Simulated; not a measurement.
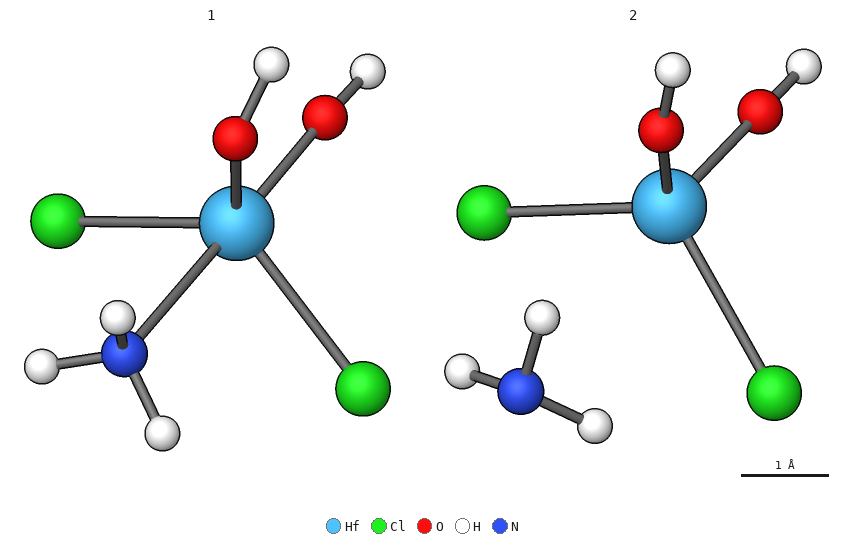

Two geometries of HfNH₅O₂Cl₂, drawn at one scale. One is the start of a relaxation, the other its converged end. Style: ball-and-stick. Shown from a free direction.

These are results of RKS PBE/def2-SVP, not measurements. Set-up: no spin polarisation; force threshold 0.03 eV/Å; at most 50 steps.

Q: Which one is relaxed?

A: Structure 1 is the relaxed one. The run was meant to prepare an end point of a later path (reaction) calculation, from a guessed geometry; whether the relaxed structure still is that end point isn't judged here. The atom that moves furthest after the best rigid fit is the N atom (0.68 Å). By element the largest moves are N 0.68 Å, H 0.40 Å, O 0.28 Å, Hf 0.28 Å, Cl 0.14 Å. Near-neighbour distances that change, for instance: Hf–N 3.407 → 2.450 Å, H–Hf 3.323 → 3.001 Å, H–Hf 3.199 → 2.947 Å, H–Hf 3.118 → 3.004 Å. New bonds form, among them: Hf–N (3.41 → 2.45 Å). Among the angles between lasting bonds that change: Hf–O–H 157.8° → 126.7°, O–Hf–O 107.3° → 99.9°, Cl–Hf–O 104.9° → 99.3°. The energy falls by 85.2 kJ/mol in 13 accepted moves (14 points after the start). Largest force component: 1 eV/Å at the start, 0.015 eV/Å at the end. The line search rejected the trial step at point 9 of the run, counted from 0.

Limits of the set-up: the start holds two separate molecules, 2.6 Å apart at their closest, whose relative position is a soft coordinate and is computed without a dispersion correction.

Run time: a run of the PBE/def2-SVP relaxation behind this (11 atoms in its input) took 36 s (wall time) on 4 threads of Intel Xeon Platinum 8259CL (Skylake/Cascade Lake), with a peak memory of 0.23 GiB. Launch command: `dft run input.yaml --threads 4 --pin off --max-ram 5120MiB --backend cpu --events-out ev --progress --plain --runs-dir out`. The host was shared, so the time is rough. The program was a development build.
